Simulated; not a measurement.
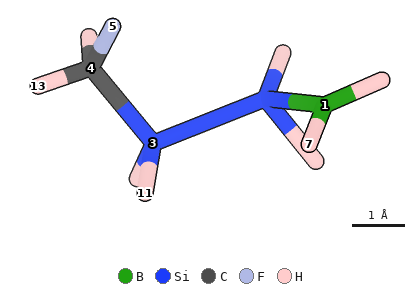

The structure as given in the input (stick view, seen at a tilt; atoms are numbered from 1 in the order of the input).

# Molecular dynamics of CH8BFSi2 (part 1 of 3)

The run: molecular dynamics of CH8BFSi2. Method and program: RKS PBE0/def2-SVP.

It belongs to a series of runs on one base structure; here: dynamics from the highest image of the converged band. Figures and captions count atoms from 1; the log counts them from 0 in places.

The program's output
```
Engine: dft, x86_64-unknown-linux-gnu
Functional definition: PBE0
  parameter a = 0.25
  parameter kappa = 0.804
  parameter beta = 0.06672455060314922
  exchange = (1 - a)*pbe_x(kappa = kappa, mu = beta*pi^2/3) + a*exact_x
  correlation = pbe_c(beta = beta)
1255 factors; integrals over basis functions are off by at most 2.7e-4 eV
mean field evaluation 1: about -20291.4136 eV, gradient 3.0e1 eV
mean field evaluation 2: about -20291.3811 eV, gradient 3.0e1 eV
mean field evaluation 4: about -20293.9160 eV, gradient 9.3e-1 eV
mean field evaluation 8: about -20293.9337 eV, gradient 1.8e-2 eV
mean field -20293.93365783 eV, -745.7883062029 hartree, gradient 5.7e-5 eV, S^2 0.000000; 0 other end points of the search recorded, 0 dependent functions left out
the calculation of the forces begins
reference -20293.93368970 eV, -745.7883073740 hartree; 28, 28 occupied and 90, 90 virtual orbitals, 1255 factors
md step     0: t =     0.00 fs  T =   100.0 K  F+E_penalty+E_count = -20293.93365783 eV  E_kin = 0.142186 eV  conserved = -20293.79147183 eV  (24 SCF iters)
these checks for a lower state are left out or cut short: starts, cluster_reference, orbital_swaps, neighbouring_geometries, increment
1255 factors; integrals over basis functions are off by at most 2.7e-4 eV
mean field evaluation 16: about -20293.9141 eV, gradient 5.4e-1 eV
mean field -20293.93063699 eV, -745.7881951890 hartree, gradient 9.4e-6 eV, S^2 0.000000; 0 other end points of the search recorded, 0 dependent functions left out
the calculation of the forces begins
reference -20293.93066883 eV, -745.7881963594 hartree; 28, 28 occupied and 90, 90 virtual orbitals, 1255 factors
md step     1: t =     0.50 fs  T =    97.9 K  F+E_penalty+E_count = -20293.93063699 eV  E_kin = 0.139197 eV  conserved = -20293.79144020 eV  (24 SCF iters)
[... from here on the SCF iterations and repeated set-up lines of each step are left out, up to the last step ...]
md step     2: t =     1.00 fs  T =    92.0 K  F+E_penalty+E_count = -20293.92218999 eV  E_kin = 0.130861 eV  conserved = -20293.79132868 eV  (24 SCF iters)
md step     3: t =     1.50 fs  T =    83.7 K  F+E_penalty+E_count = -20293.91011049 eV  E_kin = 0.118947 eV  conserved = -20293.79116391 eV  (23 SCF iters)
md step     4: t =     2.00 fs  T =    74.6 K  F+E_penalty+E_count = -20293.89701177 eV  E_kin = 0.106021 eV  conserved = -20293.79099090 eV  (23 SCF iters)
md step     5: t =     2.50 fs  T =    66.6 K  F+E_penalty+E_count = -20293.88561759 eV  E_kin = 0.094758 eV  conserved = -20293.79085929 eV  (23 SCF iters)
md step     6: t =     3.00 fs  T =    61.3 K  F+E_penalty+E_count = -20293.87799932 eV  E_kin = 0.087196 eV  conserved = -20293.79080310 eV  (23 SCF iters)
md step     7: t =     3.50 fs  T =    59.2 K  F+E_penalty+E_count = -20293.87504967 eV  E_kin = 0.084221 eV  conserved = -20293.79082883 eV  (22 SCF iters)
md step     8: t =     4.00 fs  T =    60.1 K  F+E_penalty+E_count = -20293.87637827 eV  E_kin = 0.085462 eV  conserved = -20293.79091593 eV  (23 SCF iters)
md step     9: t =     4.50 fs  T =    63.0 K  F+E_penalty+E_count = -20293.88062084 eV  E_kin = 0.089591 eV  conserved = -20293.79102950 eV  (23 SCF iters)
md step    10: t =     5.00 fs  T =    66.7 K  F+E_penalty+E_count = -20293.88597869 eV  E_kin = 0.094844 eV  conserved = -20293.79113511 eV  (23 SCF iters)
md step    11: t =     5.50 fs  T =    70.0 K  F+E_penalty+E_count = -20293.89076023 eV  E_kin = 0.099551 eV  conserved = -20293.79120931 eV  (23 SCF iters)
md step    12: t =     6.00 fs  T =    72.1 K  F+E_penalty+E_count = -20293.89376161 eV  E_kin = 0.102520 eV  conserved = -20293.79124166 eV  (23 SCF iters)
md step    13: t =     6.50 fs  T =    72.6 K  F+E_penalty+E_count = -20293.89443735 eV  E_kin = 0.103204 eV  conserved = -20293.79123370 eV  (23 SCF iters)
md step    14: t =     7.00 fs  T =    71.5 K  F+E_penalty+E_count = -20293.89288353 eV  E_kin = 0.101689 eV  conserved = -20293.79119472 eV  (23 SCF iters)
md step    15: t =     7.50 fs  T =    69.3 K  F+E_penalty+E_count = -20293.88969146 eV  E_kin = 0.098553 eV  conserved = -20293.79113892 eV  (23 SCF iters)
md step    16: t =     8.00 fs  T =    66.6 K  F+E_penalty+E_count = -20293.88572451 eV  E_kin = 0.094642 eV  conserved = -20293.79108221 eV  (23 SCF iters)
md step    17: t =     8.50 fs  T =    63.9 K  F+E_penalty+E_count = -20293.88186736 eV  E_kin = 0.090828 eV  conserved = -20293.79103904 eV  (23 SCF iters)
md step    18: t =     9.00 fs  T =    61.7 K  F+E_penalty+E_count = -20293.87879600 eV  E_kin = 0.087777 eV  conserved = -20293.79101895 eV  (23 SCF iters)
md step    19: t =     9.50 fs  T =    60.3 K  F+E_penalty+E_count = -20293.87682287 eV  E_kin = 0.085798 eV  conserved = -20293.79102482 eV  (23 SCF iters)
md step    20: t =    10.00 fs  T =    59.6 K  F+E_penalty+E_count = -20293.87586173 eV  E_kin = 0.084812 eV  conserved = -20293.79104990 eV  (26 SCF iters)
md step    21: t =    10.50 fs  T =    59.4 K  F+E_penalty+E_count = -20293.87553992 eV  E_kin = 0.084461 eV  conserved = -20293.79107914 eV  (23 SCF iters)
md step    22: t =    11.00 fs  T =    59.3 K  F+E_penalty+E_count = -20293.87543179 eV  E_kin = 0.084337 eV  conserved = -20293.79109461 eV  (23 SCF iters)
md step    23: t =    11.50 fs  T =    59.2 K  F+E_penalty+E_count = -20293.87532830 eV  E_kin = 0.084244 eV  conserved = -20293.79108433 eV  (25 SCF iters)
md step    24: t =    12.00 fs  T =    59.3 K  F+E_penalty+E_count = -20293.87541337 eV  E_kin = 0.084363 eV  conserved = -20293.79104987 eV  (24 SCF iters)
md step    25: t =    12.50 fs  T =    59.9 K  F+E_penalty+E_count = -20293.87623190 eV  E_kin = 0.085224 eV  conserved = -20293.79100823 eV  (23 SCF iters)
md step    26: t =    13.00 fs  T =    61.5 K  F+E_penalty+E_count = -20293.87842229 eV  E_kin = 0.087437 eV  conserved = -20293.79098549 eV  (23 SCF iters)
md step    27: t =    13.50 fs  T =    64.2 K  F+E_penalty+E_count = -20293.88231919 eV  E_kin = 0.091316 eV  conserved = -20293.79100313 eV  (23 SCF iters)
md step    28: t =    14.00 fs  T =    67.9 K  F+E_penalty+E_count = -20293.88763419 eV  E_kin = 0.096570 eV  conserved = -20293.79106466 eV  (25 SCF iters)
md step    29: t =    14.50 fs  T =    71.9 K  F+E_penalty+E_count = -20293.89340672 eV  E_kin = 0.102256 eV  conserved = -20293.79115092 eV  (24 SCF iters)
md step    30: t =    15.00 fs  T =    75.3 K  F+E_penalty+E_count = -20293.89828428 eV  E_kin = 0.107052 eV  conserved = -20293.79123272 eV  (25 SCF iters)
md step    31: t =    15.50 fs  T =    77.2 K  F+E_penalty+E_count = -20293.90099262 eV  E_kin = 0.109713 eV  conserved = -20293.79127922 eV  (24 SCF iters)
md step    32: t =    16.00 fs  T =    77.0 K  F+E_penalty+E_count = -20293.90080009 eV  E_kin = 0.109526 eV  conserved = -20293.79127404 eV  (25 SCF iters)
md step    33: t =    16.50 fs  T =    74.9 K  F+E_penalty+E_count = -20293.89777665 eV  E_kin = 0.106558 eV  conserved = -20293.79121822 eV  (25 SCF iters)
md step    34: t =    17.00 fs  T =    71.5 K  F+E_penalty+E_count = -20293.89278305 eV  E_kin = 0.101655 eV  conserved = -20293.79112803 eV  (25 SCF iters)
md step    35: t =    17.50 fs  T =    67.7 K  F+E_penalty+E_count = -20293.88722603 eV  E_kin = 0.096199 eV  conserved = -20293.79102709 eV  (25 SCF iters)
md step    36: t =    18.00 fs  T =    64.5 K  F+E_penalty+E_count = -20293.88268592 eV  E_kin = 0.091746 eV  conserved = -20293.79094028 eV  (25 SCF iters)
md step    37: t =    18.50 fs  T =    63.0 K  F+E_penalty+E_count = -20293.88052692 eV  E_kin = 0.089640 eV  conserved = -20293.79088714 eV  (25 SCF iters)
md step    38: t =    19.00 fs  T =    63.8 K  F+E_penalty+E_count = -20293.88158595 eV  E_kin = 0.090707 eV  conserved = -20293.79087852 eV  (25 SCF iters)
md step    39: t =    19.50 fs  T =    66.9 K  F+E_penalty+E_count = -20293.88599842 eV  E_kin = 0.095084 eV  conserved = -20293.79091469 eV  (24 SCF iters)
md step    40: t =    20.00 fs  T =    71.9 K  F+E_penalty+E_count = -20293.89318725 eV  E_kin = 0.102200 eV  conserved = -20293.79098739 eV  (24 SCF iters)
md step    41: t =    20.50 fs  T =    78.0 K  F+E_penalty+E_count = -20293.90200228 eV  E_kin = 0.110922 eV  conserved = -20293.79107987 eV  (25 SCF iters)
md step    42: t =    21.00 fs  T =    84.3 K  F+E_penalty+E_count = -20293.91098418 eV  E_kin = 0.119813 eV  conserved = -20293.79117110 eV  (26 SCF iters)
md step    43: t =    21.50 fs  T =    89.6 K  F+E_penalty+E_count = -20293.91869837 eV  E_kin = 0.127459 eV  conserved = -20293.79123981 eV  (25 SCF iters)
md step    44: t =    22.00 fs  T =    93.4 K  F+E_penalty+E_count = -20293.92407267 eV  E_kin = 0.132804 eV  conserved = -20293.79126900 eV  (24 SCF iters)
md step    45: t =    22.50 fs  T =    95.2 K  F+E_penalty+E_count = -20293.92665878 eV  E_kin = 0.135406 eV  conserved = -20293.79125261 eV  (24 SCF iters)
md step    46: t =    23.00 fs  T =    95.3 K  F+E_penalty+E_count = -20293.92672735 eV  E_kin = 0.135529 eV  conserved = -20293.79119809 eV  (25 SCF iters)
md step    47: t =    23.50 fs  T =    94.3 K  F+E_penalty+E_count = -20293.92514361 eV  E_kin = 0.134017 eV  conserved = -20293.79112623 eV  (24 SCF iters)
md step    48: t =    24.00 fs  T =    92.8 K  F+E_penalty+E_count = -20293.92303882 eV  E_kin = 0.131975 eV  conserved = -20293.79106372 eV  (24 SCF iters)
md step    49: t =    24.50 fs  T =    91.7 K  F+E_penalty+E_count = -20293.92139749 eV  E_kin = 0.130366 eV  conserved = -20293.79103170 eV  (24 SCF iters)
md step    50: t =    25.00 fs  T =    91.2 K  F+E_penalty+E_count = -20293.92073940 eV  E_kin = 0.129705 eV  conserved = -20293.79103450 eV  (24 SCF iters)
md step    51: t =    25.50 fs  T =    91.4 K  F+E_penalty+E_count = -20293.92104611 eV  E_kin = 0.129986 eV  conserved = -20293.79106051 eV  (24 SCF iters)
md step    52: t =    26.00 fs  T =    92.0 K  F+E_penalty+E_count = -20293.92193912 eV  E_kin = 0.130851 eV  conserved = -20293.79108840 eV  (25 SCF iters)
md step    53: t =    26.50 fs  T =    92.8 K  F+E_penalty+E_count = -20293.92299550 eV  E_kin = 0.131895 eV  conserved = -20293.79110088 eV  (24 SCF iters)
md step    54: t =    27.00 fs  T =    93.5 K  F+E_penalty+E_count = -20293.92401783 eV  E_kin = 0.132927 eV  conserved = -20293.79109062 eV  (24 SCF iters)
md step    55: t =    27.50 fs  T =    94.3 K  F+E_penalty+E_count = -20293.92514593 eV  E_kin = 0.134082 eV  conserved = -20293.79106387 eV  (24 SCF iters)
md step    56: t =    28.00 fs  T =    95.5 K  F+E_penalty+E_count = -20293.92678189 eV  E_kin = 0.135749 eV  conserved = -20293.79103263 eV  (24 SCF iters)
md step    57: t =    28.50 fs  T =    97.3 K  F+E_penalty+E_count = -20293.92940442 eV  E_kin = 0.138394 eV  conserved = -20293.79101026 eV  (25 SCF iters)
md step    58: t =    29.00 fs  T =   100.1 K  F+E_penalty+E_count = -20293.93335866 eV  E_kin = 0.142352 eV  conserved = -20293.79100682 eV  (25 SCF iters)
md step    59: t =    29.50 fs  T =   103.9 K  F+E_penalty+E_count = -20293.93869774 eV  E_kin = 0.147673 eV  conserved = -20293.79102502 eV  (24 SCF iters)
md step    60: t =    30.00 fs  T =   108.4 K  F+E_penalty+E_count = -20293.94512431 eV  E_kin = 0.154060 eV  conserved = -20293.79106414 eV  (24 SCF iters)
md step    61: t =    30.50 fs  T =   113.2 K  F+E_penalty+E_count = -20293.95202378 eV  E_kin = 0.160909 eV  conserved = -20293.79111514 eV  (25 SCF iters)
md step    62: t =    31.00 fs  T =   117.8 K  F+E_penalty+E_count = -20293.95859455 eV  E_kin = 0.167428 eV  conserved = -20293.79116613 eV  (24 SCF iters)
md step    63: t =    31.50 fs  T =   121.6 K  F+E_penalty+E_count = -20293.96403535 eV  E_kin = 0.172832 eV  conserved = -20293.79120379 eV  (25 SCF iters)
md step    64: t =    32.00 fs  T =   124.2 K  F+E_penalty+E_count = -20293.96775970 eV  E_kin = 0.176544 eV  conserved = -20293.79121585 eV  (27 SCF iters)
md step    65: t =    32.50 fs  T =   125.5 K  F+E_penalty+E_count = -20293.96959334 eV  E_kin = 0.178400 eV  conserved = -20293.79119371 eV  (24 SCF iters)
md step    66: t =    33.00 fs  T =   125.7 K  F+E_penalty+E_count = -20293.96990215 eV  E_kin = 0.178765 eV  conserved = -20293.79113753 eV  (24 SCF iters)
md step    67: t =    33.50 fs  T =   125.6 K  F+E_penalty+E_count = -20293.96958605 eV  E_kin = 0.178527 eV  conserved = -20293.79105864 eV  (24 SCF iters)
md step    68: t =    34.00 fs  T =   125.8 K  F+E_penalty+E_count = -20293.96989405 eV  E_kin = 0.178915 eV  conserved = -20293.79097911 eV  (24 SCF iters)
md step    69: t =    34.50 fs  T =   127.4 K  F+E_penalty+E_count = -20293.97206828 eV  E_kin = 0.181140 eV  conserved = -20293.79092819 eV  (25 SCF iters)
md step    70: t =    35.00 fs  T =   130.8 K  F+E_penalty+E_count = -20293.97690080 eV  E_kin = 0.185972 eV  conserved = -20293.79092878 eV  (25 SCF iters)
md step    71: t =    35.50 fs  T =   136.0 K  F+E_penalty+E_count = -20293.98438033 eV  E_kin = 0.193393 eV  conserved = -20293.79098719 eV  (24 SCF iters)
md step    72: t =    36.00 fs  T =   142.4 K  F+E_penalty+E_count = -20293.99359699 eV  E_kin = 0.202508 eV  conserved = -20293.79108856 eV  (24 SCF iters)
md step    73: t =    36.50 fs  T =   148.9 K  F+E_penalty+E_count = -20294.00297687 eV  E_kin = 0.211776 eV  conserved = -20293.79120039 eV  (24 SCF iters)
md step    74: t =    37.00 fs  T =   154.4 K  F+E_penalty+E_count = -20294.01077072 eV  E_kin = 0.219482 eV  conserved = -20293.79128855 eV  (24 SCF iters)
md step    75: t =    37.50 fs  T =   157.7 K  F+E_penalty+E_count = -20294.01558936 eV  E_kin = 0.224261 eV  conserved = -20293.79132826 eV  (24 SCF iters)
md step    76: t =    38.00 fs  T =   158.6 K  F+E_penalty+E_count = -20294.01679376 eV  E_kin = 0.225481 eV  conserved = -20293.79131265 eV  (25 SCF iters)
md step    77: t =    38.50 fs  T =   157.1 K  F+E_penalty+E_count = -20294.01462231 eV  E_kin = 0.223373 eV  conserved = -20293.79124972 eV  (25 SCF iters)
md step    78: t =    39.00 fs  T =   154.0 K  F+E_penalty+E_count = -20294.01006816 eV  E_kin = 0.218910 eV  conserved = -20293.79115812 eV  (25 SCF iters)
md step    79: t =    39.50 fs  T =   150.2 K  F+E_penalty+E_count = -20294.00458409 eV  E_kin = 0.213523 eV  conserved = -20293.79106103 eV  (24 SCF iters)
md step    80: t =    40.00 fs  T =   146.8 K  F+E_penalty+E_count = -20293.99971917 eV  E_kin = 0.208739 eV  conserved = -20293.79098038 eV  (25 SCF iters)
md step    81: t =    40.50 fs  T =   144.8 K  F+E_penalty+E_count = -20293.99677401 eV  E_kin = 0.205842 eV  conserved = -20293.79093166 eV  (25 SCF iters)
md step    82: t =    41.00 fs  T =   144.6 K  F+E_penalty+E_count = -20293.99653952 eV  E_kin = 0.205615 eV  conserved = -20293.79092408 eV  (24 SCF iters)
md step    83: t =    41.50 fs  T =   146.4 K  F+E_penalty+E_count = -20293.99914795 eV  E_kin = 0.208189 eV  conserved = -20293.79095884 eV  (24 SCF iters)
md step    84: t =    42.00 fs  T =   149.8 K  F+E_penalty+E_count = -20294.00405884 eV  E_kin = 0.213031 eV  conserved = -20293.79102808 eV  (24 SCF iters)
md step    85: t =    42.50 fs  T =   154.1 K  F+E_penalty+E_count = -20294.01018704 eV  E_kin = 0.219071 eV  conserved = -20293.79111567 eV  (24 SCF iters)
md step    86: t =    43.00 fs  T =   158.2 K  F+E_penalty+E_count = -20294.01616124 eV  E_kin = 0.224961 eV  conserved = -20293.79120012 eV  (25 SCF iters)
md step    87: t =    43.50 fs  T =   161.3 K  F+E_penalty+E_count = -20294.02067027 eV  E_kin = 0.229412 eV  conserved = -20293.79125807 eV  (27 SCF iters)
md step    88: t =    44.00 fs  T =   162.9 K  F+E_penalty+E_count = -20294.02282337 eV  E_kin = 0.231551 eV  conserved = -20293.79127281 eV  (25 SCF iters)
md step    89: t =    44.50 fs  T =   162.6 K  F+E_penalty+E_count = -20294.02240759 eV  E_kin = 0.231168 eV  conserved = -20293.79123988 eV  (25 SCF iters)
md step    90: t =    45.00 fs  T =   160.9 K  F+E_penalty+E_count = -20294.01993979 eV  E_kin = 0.228767 eV  conserved = -20293.79117294 eV  (24 SCF iters)
md step    91: t =    45.50 fs  T =   158.5 K  F+E_penalty+E_count = -20294.01645621 eV  E_kin = 0.225357 eV  conserved = -20293.79109884 eV  (25 SCF iters)
md step    92: t =    46.00 fs  T =   156.2 K  F+E_penalty+E_count = -20294.01310459 eV  E_kin = 0.222060 eV  conserved = -20293.79104487 eV  (25 SCF iters)
md step    93: t =    46.50 fs  T =   154.5 K  F+E_penalty+E_count = -20294.01071380 eV  E_kin = 0.219685 eV  conserved = -20293.79102852 eV  (25 SCF iters)
md step    94: t =    47.00 fs  T =   153.7 K  F+E_penalty+E_count = -20294.00952814 eV  E_kin = 0.218479 eV  conserved = -20293.79104899 eV  (24 SCF iters)
md step    95: t =    47.50 fs  T =   153.4 K  F+E_penalty+E_count = -20294.00921766 eV  E_kin = 0.218128 eV  conserved = -20293.79109008 eV  (25 SCF iters)
md step    96: t =    48.00 fs  T =   153.3 K  F+E_penalty+E_count = -20294.00912164 eV  E_kin = 0.217991 eV  conserved = -20293.79113111 eV  (24 SCF iters)
md step    97: t =    48.50 fs  T =   152.9 K  F+E_penalty+E_count = -20294.00857295 eV  E_kin = 0.217418 eV  conserved = -20293.79115545 eV  (24 SCF iters)
md step    98: t =    49.00 fs  T =   151.9 K  F+E_penalty+E_count = -20294.00715753 eV  E_kin = 0.216000 eV  conserved = -20293.79115736 eV  (25 SCF iters)
```

Time and hardware: the PBE0/def2-SVP dynamics run behind this (13 atoms in its input) took 8.1 min of wall time on 2 threads of Intel Xeon Platinum 8488C (Sapphire Rapids), with a peak memory of 0.29 GiB. Command: `dft run input.yaml --threads 2 --pin off --max-ram 3072MiB --backend cpu --events-out ev --progress --plain --runs-dir out`. The host was shared with other jobs. The program was a development build.
